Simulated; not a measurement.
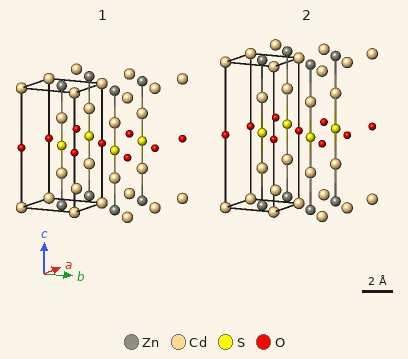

Two geometries of a crystal of ZnCd₃SO (a generated structure, set up in P4/mmm) (coarse preliminary run), drawn at one scale. One is the start of a relaxation, the other its converged end. A ball-and-stick model of the cell of the calculation, repeated 2 × 2 × 1 with one cell outlined, seen from a free direction.

The calculation used DFT PBE, scalar-relativistic, plane waves, PAW. Settings: plane-wave cutoff 420 eV; k-point mesh 4 × 4 × 2; occupations gaussian; smearing width 0.1 eV; collinear spin; cell and atoms relaxed; force threshold 0.04 eV/Å; at most 70 steps.

> Which geometry has the lower energy?

Structure 2 is the relaxed one. Over 9 accepted moves (12 points after the start) the energy falls by 5.051 eV per cell of the calculation. The largest force component goes from 8.3 to 0.0003 eV/Å. The pressure goes from 23.66 to 0.01 GPa. The line search rejected the trial step at point 6 of the run, counted from 0. At 2 points the geometry stayed and the basis and grid were re-selected for the new cell (energy shift of 0.107 eV per cell of the calculation at most each time). The largest moves relative to the cell, 0.12 Å, are those of Cd atoms. O and S and Zn stay in place. The volume changes by +1.1 %, with a = b 4.069 → 3.710 Å (−8.8 %), c 8.278 → 10.070 Å (+21.7 %). Among the contacts that change: Cd–S 1.912 → 2.447 Å, Cd–Zn 2.227 → 2.588 Å, Cd–Zn 2.877 → 2.623 Å. The space group stays P4/mmm (No. 123).

Limits of the set-up: the k-point mesh may be coarse for a cell with partly filled bands; without a dispersion correction the spacing of layers or molecules that only dispersion holds together is unreliable.

Run time: a run of the PBE cell relaxation behind this (6 atoms in its input) took 2.1 min (wall time) on one thread of Intel Xeon 6975P-C (Granite Rapids), with a peak memory of 0.56 GiB. The command was `dft run input.yaml --threads 1 --pin off --max-ram 2560MiB --backend cpu --events-out ev --progress --plain --runs-dir out`. The host was shared, and the program was a development build.
